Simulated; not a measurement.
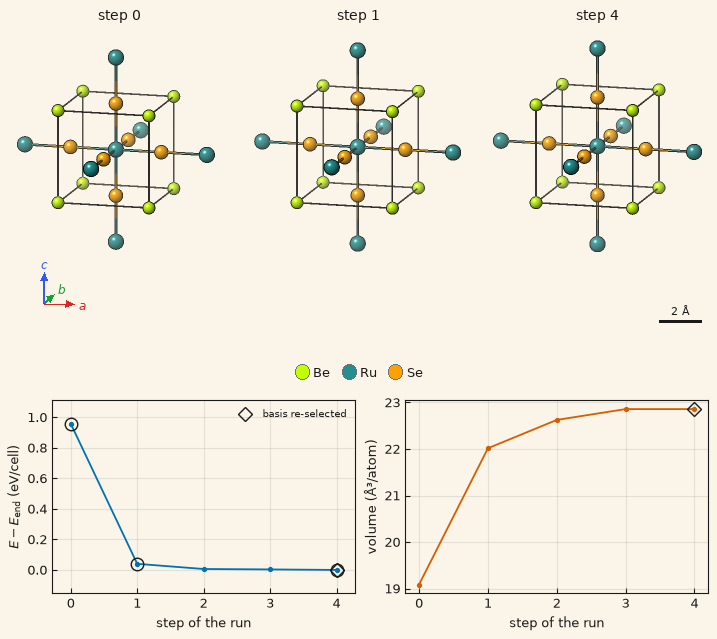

Frames of a relaxation of crystalline BeRuSe3 (a generated structure, set up in Pm-3m) (coarse preliminary run), marked on the history of the run. Style: ball-and-stick. Shown: the cell of the calculation, slightly off an axis.

All numbers below come from an electronic-structure code, DFT PBE, scalar-relativistic, plane waves, PAW. Set-up: plane-wave cutoff 420 eV; k-point mesh 4 × 4 × 4; occupations gaussian; smearing width 0.1 eV; collinear spin; cell and atoms relaxed; force threshold 0.04 eV/Å; at most 70 steps.

Question: What happens along the run?

Answer: The energy falls by 0.958 eV per cell of the calculation in 3 accepted moves (4 points after the start). All forces vanish by symmetry, so only the cell relaxes. The pressure goes from 19.36 to 0.09 GPa. At 1 point the geometry stayed and the basis and grid were re-selected for the new cell (energy shift of 3.3 meV per cell of the calculation at most each time). No atom moves by more than 0.005 Å relative to the cell. Cell: a = b = c 4.570 → 4.853 Å (+6.2 %). Volume +19.8 %. Among the contacts that change: Ru–Se 2.285 → 2.426 Å. The space group stays Pm-3m (No. 221). The program noted that the starting moments weren't kept. The run may lie on a higher electronic state than the lowest, so the end point isn't shown to be the ground-state structure. Energy changes below include the shifts from bases selected anew. From step 0 to 1: volume +15.3 %, energy −0.918 eV per cell of the calculation. From step 1 to 4: volume +3.8 %, energy −40.0 meV per cell of the calculation.

```json
{"step": "0", "E − E(0), meV/atom": "0.00", "pressure, GPa": "19.36", "volume, Å³/atom": "19.086", "note": ""}
{"step": "1", "E − E(0), meV/atom": "-183.57", "pressure, GPa": "2.89", "volume, Å³/atom": "22.016", "note": ""}
{"step": "2", "E − E(0), meV/atom": "-190.35", "pressure, GPa": "0.78", "volume, Å³/atom": "22.625", "note": ""}
{"step": "3", "E − E(0), meV/atom": "-190.91", "pressure, GPa": "0.05", "volume, Å³/atom": "22.858", "note": ""}
{"step": "4", "E − E(0), meV/atom": "-191.57", "pressure, GPa": "0.09", "volume, Å³/atom": "22.858", "note": "same geometry, new basis"}
```

Run time: the PBE cell relaxation behind this (5 atoms in its input) took 40 s on one thread of Arm Neoverse V2, with a peak memory of 0.43 GiB. The command was `dft run input.yaml --threads 1 --pin off --max-ram 2048MiB --backend cpu --events-out ev --progress --plain --runs-dir out`. The host was shared with other jobs. The program was a development build.
